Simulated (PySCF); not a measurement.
# 2-ethylfuran: a tour of settings, part 2 of 2

PySCF 2.14.0. Atoms count from 0. Earlier steps stand in the parts before.

## 5. Spin-spin couplings: BP86/Sadlej pVTZ in acetone

What the job is given:

```
{"job": {"kind": "j", "xc": "BP86", "basis": "Sadlej pVTZ", "solvent": "acetone", "grid": 1}, "charge": 0, "multiplicity": 1}
C     -2.148768    -0.277174    -0.392227
C     -1.228040     0.399382     0.626757
C      0.208268     0.221417     0.269248
C      1.133086    -0.699924     0.663308
C      2.328193    -0.388574    -0.031696
C      2.039839     0.695508    -0.797748
O      0.760433     1.071248    -0.623500
H     -1.976876     0.131381    -1.384988
H     -3.190087    -0.113476    -0.125283
H     -1.960055    -1.347718    -0.421541
H     -1.453444     1.467073     0.660765
H     -1.399796    -0.026039     1.616421
H      0.984656    -1.497104     1.362489
H      3.265921    -0.900890     0.035803
H      2.632255     1.272879    -1.479720
```

Level: BP86/Sadlej pVTZ indirect spin-spin coupling, non-relativistic, IEF-PCM acetone.

Output:

```text
final grid: 56040 points
cycle   1  E = -308.6167807636  dE =  9.666e-01  |g| = 6.232e-01  |ddm| = 1.860e+02
cycle   2  E = -308.4938982457  dE =  1.229e-01  |g| = 9.753e-01  |ddm| = 4.029e+01
cycle   3  E = -308.7112224253  dE = -2.173e-01  |g| = 1.488e-01  |ddm| = 1.491e+01
cycle   4  E = -308.7148034422  dE = -3.581e-03  |g| = 6.829e-02  |ddm| = 3.134e+00
cycle   5  E = -308.7156316835  dE = -8.282e-04  |g| = 2.362e-02  |ddm| = 5.043e-01
cycle   6  E = -308.7157625458  dE = -1.309e-04  |g| = 8.286e-03  |ddm| = 1.940e-01
cycle   7  E = -308.7157803690  dE = -1.782e-05  |g| = 9.832e-04  |ddm| = 9.122e-02
cycle   8  E = -308.7157806712  dE = -3.022e-07  |g| = 3.901e-04  |ddm| = 2.131e-02
cycle   9  E = -308.7157807052  dE = -3.398e-08  |g| = 1.355e-04  |ddm| = 4.339e-03
cycle  10  E = -308.7157807089  dE = -3.765e-09  |g| = 6.610e-05  |ddm| = 1.324e-03
cycle  11  E = -308.7157807099  dE = -1.020e-09  |g| = 2.197e-05  |ddm| = 7.600e-04
cycle  12  E = -308.7157807101  dE = -1.203e-10  |g| = 3.062e-06  |ddm| = 5.431e-04
converged SCF energy = -308.7157807101

Indirect spin-spin couplings (Hz)
  i      j    bonds     total        FC       PSO       DSO        SD
  0 C    1 C    1     22.054    21.963    -0.098     0.189         -
  0 C    2 C    2     -1.805    -1.646    -0.214     0.055         -
  0 C    3 C    3      0.741     0.735     0.028    -0.021         -
  0 C    4 C    4     -0.753    -0.735     0.034    -0.051         -
  0 C    5 C    4      0.297     0.307     0.049    -0.059         -
  0 C    6 O    3      0.232     0.215     0.019    -0.002         -
  0 C    7 H    1    106.393   104.885     0.812     0.695         -
  0 C    8 H    1    105.925   104.377     0.908     0.640         -
  0 C    9 H    1    107.877   106.389     0.803     0.685         -
  0 C   10 H    2     -3.471    -3.456     0.153    -0.168         -
  0 C   11 H    2     -3.449    -3.421     0.156    -0.184         -
  0 C   12 H    4     -1.031    -1.012     0.073    -0.091         -
  0 C   14 H    5     -0.900    -0.837     0.178    -0.241         -
  1 C    2 C    1     43.039    44.140    -1.403     0.302         -
  1 C    3 C    2      6.636     6.955    -0.300    -0.019         -
  1 C    4 C    3      2.005     2.064     0.023    -0.083         -
  1 C    5 C    3      2.693     2.853    -0.060    -0.100         -
  1 C    6 O    2     -9.374    -9.769     0.403    -0.009         -
  1 C    7 H    2     -3.514    -3.529     0.141    -0.126         -
  1 C    8 H    2     -2.619    -2.626     0.164    -0.157         -
  1 C    9 H    2     -3.317    -3.333     0.150    -0.134         -
  1 C   10 H    1    106.481   104.921     0.611     0.949         -
  1 C   11 H    1    110.432   108.927     0.576     0.929         -
  1 C   12 H    3      0.778     0.856    -0.025    -0.052         -
  1 C   14 H    4      0.318     0.461     0.244    -0.387         -
  2 C    3 C    1     62.425    69.350    -7.234     0.309         -
  2 C    4 C    2      3.949     4.086    -0.160     0.023         -
  2 C    5 C    2      2.283     2.801    -0.508    -0.010         -
  2 C    6 O    1     32.124    26.187     6.107    -0.170         -
  2 C    7 H    3      2.442     2.416    -0.163     0.189         -
  2 C    8 H    3      9.847     9.962     0.200    -0.315         -
  2 C    9 H    3      1.853     1.791    -0.136     0.198         -
  2 C   10 H    2     -7.511    -7.433    -0.182     0.104         -
  2 C   11 H    2     -0.283    -0.137    -0.269     0.123         -
  2 C   12 H    2     10.656    11.999    -1.065    -0.278         -
  2 C   13 H    3      5.997     6.330     0.207    -0.540         -
  2 C   14 H    3      7.008     7.426     0.242    -0.660         -
  3 C    4 C    1     43.010    47.164    -4.410     0.256         -
  3 C    5 C    2      3.042     3.102    -0.065     0.006         -
  3 C    6 O    2      0.978    -0.154     1.120     0.012         -
  3 C   10 H    3      3.272     3.425     0.241    -0.393         -
  3 C   11 H    3      1.564     1.732    -0.250     0.082         -
  3 C   12 H    1    151.441   150.328     0.096     1.016         -
  3 C   13 H    2      3.850     4.705    -0.472    -0.383         -
  3 C   14 H    3      4.200     4.566     0.253    -0.620         -
  4 C    5 C    1     59.711    66.678    -7.228     0.261         -
  4 C    6 O    2      2.246     0.894     1.334     0.017         -
  4 C   11 H    4     -0.298    -0.176     0.159    -0.281         -
  4 C   12 H    2      4.490     5.337    -0.467    -0.379         -
  4 C   13 H    1    151.023   150.037     0.037     0.948         -
  4 C   14 H    2     12.066    13.251    -0.661    -0.524         -
  5 C    6 O    1     30.965    25.519     5.591    -0.145         -
  5 C    8 H    5      0.175     0.263     0.225    -0.313         -
  5 C   10 H    4     -0.302    -0.153     0.193    -0.342         -
  5 C   11 H    4      0.292     0.474     0.214    -0.396         -
  5 C   12 H    3      6.452     6.768     0.277    -0.593         -
  5 C   13 H    2     11.503    12.882    -0.968    -0.411         -
  5 C   14 H    1    176.677   175.934    -0.337     1.081         -
  6 O   10 H    3     -2.133    -2.184     0.159    -0.109         -
  6 O   11 H    3     -6.238    -6.490     0.028     0.224         -
  6 O   12 H    3     -2.180    -2.621     0.104     0.338         -
  6 O   13 H    3     -2.217    -2.694     0.135     0.342         -
  6 O   14 H    2    -18.840   -19.762     0.762     0.159         -
  7 H    8 H    2    -11.849   -11.354     2.110    -2.605         -
  7 H    9 H    2    -11.663   -11.205     2.008    -2.467         -
  7 H   10 H    3      2.784     2.850     0.316    -0.382         -
  7 H   11 H    3     10.648    11.470     1.957    -2.780         -
  7 H   12 H    5     -0.214     0.045     0.716    -0.975         -
  7 H   13 H    6     -0.290    -0.024     0.635    -0.901         -
  8 H    9 H    2    -11.692   -11.181     2.131    -2.641         -
  8 H   10 H    3      2.824     2.874     0.332    -0.382         -
  8 H   11 H    3      2.419     2.510     0.404    -0.495         -
  8 H   12 H    5     -0.331    -0.125     0.638    -0.843         -
  8 H   13 H    6     -0.212     0.076     0.775    -1.062         -
  8 H   14 H    6     -0.345    -0.068     0.789    -1.065         -
  9 H   10 H    3     10.223    11.045     1.950    -2.772         -
  9 H   11 H    3      3.013     3.073     0.324    -0.384         -
  9 H   12 H    5      0.200     0.053    -0.378     0.526         -
  9 H   13 H    6     -0.192    -0.005     0.452    -0.639         -
  9 H   14 H    6     -0.238     0.023     0.679    -0.940         -
 10 H   11 H    2    -12.348   -11.926     1.683    -2.105         -
 10 H   12 H    4     -0.797    -0.371     1.069    -1.495         -
 10 H   14 H    5     -0.486    -0.194     0.826    -1.118         -
 11 H   14 H    5     -0.246     0.201     1.100    -1.547         -
 12 H   13 H    3      1.845     2.184     0.649    -0.988         -
 13 H   14 H    3      0.708     1.178     0.769    -1.239         -
```

Run time: 13 s. Hardware: 1 thread, shared host.

This basis has no tight s functions, so the Fermi-contact terms are rough.

Couplings of 1 Hz or more, nine at most for each number of bonds, with means over like pairs (isotopes 13C, 1H, 17O):

| pair | bonds | J (Hz) | Fermi contact (Hz) | dihedral (°) |
| --- | --- | --- | --- | --- |
| C5–H14 | 1 | 176.7 | 175.9 | – |
| C3–H12 | 1 | 151.4 | 150.3 | – |
| C4–H13 | 1 | 151.0 | 150.0 | – |
| C1–H10 | 1 | 108.5 | 106.9 | – |
| C0–H7 | 1 | 106.7 | 105.2 | – |
| C2–C3 | 1 | 62.4 | 69.3 | – |
| C4–C5 | 1 | 59.7 | 66.7 | – |
| C1–C2 | 1 | 43.0 | 44.1 | – |
| C3–C4 | 1 | 43.0 | 47.2 | – |
| O6–H14 | 2 | -18.8 | -19.8 | – |
| H10–H11 | 2 | -12.3 | -11.9 | – |
| C4–H14 | 2 | 12.1 | 13.3 | – |
| H7–H8 | 2 | -11.7 | -11.2 | – |
| C5–H13 | 2 | 11.5 | 12.9 | – |
| C2–H12 | 2 | 10.7 | 12.0 | – |
| C1–O6 | 2 | -9.4 | -9.8 | – |
| C1–C3 | 2 | 6.6 | 7.0 | – |
| C4–H12 | 2 | 4.5 | 5.3 | – |
| C2–H14 | 3 | 7.0 | 7.4 | -180 |
| C5–H12 | 3 | 6.5 | 6.8 | -180 |
| C2–H13 | 3 | 6.0 | 6.3 | 180 |
| H7–H10 | 3 | 5.3 | 5.6 | – |
| C2–H7 | 3 | 4.7 | 4.7 | – |
| C3–H14 | 3 | 4.2 | 4.6 | 180 |
| O6–H10 | 3 | -4.2 | -4.3 | – |
| C1–C5 | 3 | 2.7 | 2.9 | -179 |
| C3–H10 | 3 | 2.4 | 2.6 | – |
| C0–H12 | 4 | -1.0 | -1.0 | – |

The spin-dipole term was not solved, so all couplings lack that part.

The response was solved for the nuclei of C, H alone, so couplings that need other nuclei can be missing.

Quadrupole couplings from the field gradients of the same density:

| atom | isotope | eQq/h (MHz) | η |
| --- | --- | --- | --- |
| O6 | 17O | -7.520 | 0.04 |

Shifts (PBE0/pcSseg-1, scaled to CDCl3) and these couplings together give the proton spectrum at 400 MHz below.

1H NMR δ 7.10 (s, 1H), 6.30 (d, J = 1.8 Hz, 1H), 6.07 (d, J = 1.8 Hz, 1H), 2.68 (q, J = 5.3 Hz, 2H), 1.25 (t, J = 5.3 Hz, 3H). The letters are first-order; like nuclei with unlike couplings give more lines.

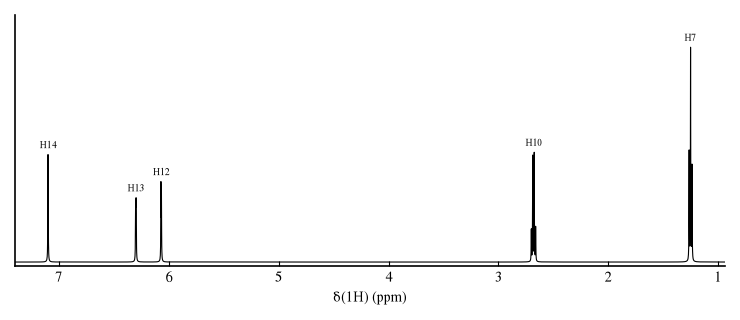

Simulated proton spectrum at 400 MHz, by exact diagonalisation of each spin system; lines 1.2 Hz wide, exchangeable protons uncoupled.

## 6. NMR shieldings: BHandHLYP/pcSseg-1

What the job is given:

```
{"job": {"kind": "nmr", "xc": "BHandHLYP", "basis": "pcSseg-1", "pop": true, "scf": {"max_cycle": 67}}, "charge": 0, "multiplicity": 1}
C     -1.136698    -0.146625    -0.207488
C     -0.747046     0.139693     0.223746
C      0.110174     0.117130     0.142432
C      0.599402    -0.370260     0.350890
C      1.231614    -0.205556    -0.016767
C      1.079075     0.367924    -0.422009
O      0.402269     0.566690    -0.329832
H     -1.045767     0.069501    -0.732659
H     -1.687556    -0.060029    -0.066275
H     -1.036869    -0.712943    -0.222995
H     -0.768872     0.776082     0.349545
H     -0.740492    -0.013775     0.855087
H      0.520883    -0.791968     0.720757
H      1.727672    -0.476571     0.018940
H      1.392463     0.673353    -0.782772
```

Method: GIAO BHandHLYP/pcSseg-1 NMR shielding, non-relativistic, gas phase.

Output:

```text
final grid: 121432 points
cycle   1  E = -289.2127310072  dE =  3.610e+01  |g| = 4.080e+00  |ddm| = 3.658e+01
cycle   2  E = -276.4052471410  dE =  1.281e+01  |g| = 8.504e+00  |ddm| = 9.644e+02
cycle   3  E = -291.2308559312  dE = -1.483e+01  |g| = 1.160e+00  |ddm| = 9.701e+02
cycle   4  E = -291.4351062024  dE = -2.043e-01  |g| = 4.234e-01  |ddm| = 1.196e+01
cycle   5  E = -291.4587898288  dE = -2.368e-02  |g| = 1.017e-01  |ddm| = 3.298e+00
cycle   6  E = -291.4600299009  dE = -1.240e-03  |g| = 2.717e-02  |ddm| = 8.729e-01
cycle   7  E = -291.4601227697  dE = -9.287e-05  |g| = 6.211e-03  |ddm| = 3.028e-01
cycle   8  E = -291.4601282992  dE = -5.529e-06  |g| = 1.429e-03  |ddm| = 8.230e-02
cycle   9  E = -291.4601287041  dE = -4.049e-07  |g| = 3.729e-04  |ddm| = 3.761e-02
cycle  10  E = -291.4601287447  dE = -4.055e-08  |g| = 1.224e-04  |ddm| = 9.636e-03
cycle  11  E = -291.4601287489  dE = -4.172e-09  |g| = 2.975e-05  |ddm| = 3.241e-03
cycle  12  E = -291.4601287492  dE = -3.001e-10  |g| = 1.032e-05  |ddm| = 9.086e-04
converged SCF energy = -291.4601287492

GIAO shielding tensors (ppm)
atom      isotropic    diamagn.    paramagn.     s11        s22        s33       span
  0 C      239.468     227.911      11.557    217.727    239.713    260.963     43.236
  1 C      142.700     237.032     -94.332     53.870    162.206    212.023    158.153
  2 C       22.987     135.613    -112.625    -91.575      2.385    158.152    249.727
  3 C      145.984     185.670     -39.686     73.188    153.015    211.749    138.561
  4 C      118.321     232.168    -113.847    -30.488    143.162    242.290    272.778
  5 C       97.208     215.581    -118.372     -9.242    122.077    178.789    188.031
  6 O       78.064     403.887    -325.823    -75.954     48.234    261.912    337.866
  7 H       53.118      42.258      10.860     43.307     52.711     63.337     20.030
  8 H       50.558      51.489      -0.932     42.292     44.588     64.793     22.501
  9 H       51.825      47.149       4.676     44.443     49.803     61.228     16.785
 10 H       44.917      55.252     -10.335     35.923     46.482     52.345     16.422
 11 H       42.560      46.031      -3.470     32.889     46.539     48.253     15.364
 12 H       46.452      44.248       2.204     35.313     50.118     53.925     18.612
 13 H       44.346      80.244     -35.898     26.083     51.669     55.286     29.202
 14 H       43.780      75.704     -31.924     36.728     46.041     48.571     11.843
```

It took 15 s on 1 thread, shared host.

A normal end doesn't make this result sound: one atom of the first bond was moved so that the bond is 0.8 times as long; all coordinates were scaled by 0.529, as when Å and bohr are mixed up. Its HOMO lies at -6.14 eV, against -6.30 eV in step 2 (PBE0/pcSseg-1), a different level, so the two don't compare directly.

## 7. Side by side: NMR shifts

Shifts (ppm) of some atoms, chosen among heavy atoms and hydrogens apart, means over like atoms, with basis size and wall time:

| run | C5 | C4 | C3 | C0 | H14 | H10 | O6 | functions | time |
| --- | --- | --- | --- | --- | --- | --- | --- | --- | --- |
| PBE0/pcSseg-1 | 145.2 | 117.6 | 112.2 | 19.1 | 7.42 | 2.73 | 305.7 | 159 | 13 s |
| HSE06/6-311+G(2d,p) | 143.3 | 115.6 | 109.9 | 17.8 | 7.52 | 2.81 | 293.8 | 237 | 38 s |

## 8. Summary of results

This closing draws on all 2 parts.

```
                                                              quantity                                            value
                                13C shifts against TMS (PBE0/pcSseg-1)       163.8, 145.2, 117.6, 112.2, 26.9, 19.1 ppm
1H shifts against TMS (PBE0/pcSseg-1, means over atoms taken as alike)                 7.42, 6.57, 6.32, 2.73, 1.21 ppm
                                17O shifts against H2O (PBE0/pcSseg-1)                                        305.7 ppm
                                       lowest singlet (PBE0/def2-SVPD)                      5.95 eV (208 nm), f = 0.168
                                                        lowest triplet                                          3.95 eV
                      largest coupling of the table (BP86/Sadlej pVTZ)                         1J(C,H) C5–H14, 176.7 Hz
                                              range of the shift of O6                               293.8 to 305.7 ppm
                                         property runs in this session  5, of which 0 failed and 1 gave unsound results
```

In words: Single values in the summary come from the first run of each kind that ended normally (PBE0/pcSseg-1; PBE0/def2-SVPD; BP86/Sadlej pVTZ), which need not be the best level. At PBE0/pcSseg-1: Shielding is most anisotropic at O6 (span 347 ppm, paramagnetic term -368 ppm). NICS(1)zz of -26 ppm above the planar ring from C2 marks a diatropic (aromatic) ring current. The lowest singlet, at 5.95 eV, is HOMO→LUMO 0.74, HOMO→LUMO+1 0.24 and is bright. The lowest triplet lies 2.00 eV below the lowest singlet (triplets in Tamm-Dancoff, singlets in full TDDFT). Of the pairs tabulated at BP86/Sadlej pVTZ, C5–H14 couples most strongly (176.7 Hz; Fermi contact 175.9 Hz). Couplings across rotatable bonds belong to this one conformer; where others are populated, the observed values are averages. Across the 2 runs the shift of O6 moves most, between 293.8 (HSE06/6-311+G(2d,p)) and 305.7 ppm (PBE0/pcSseg-1). Most of that comes from the computed reference, not from the atom's own shielding. Couplings from bases without tight functions are rough.
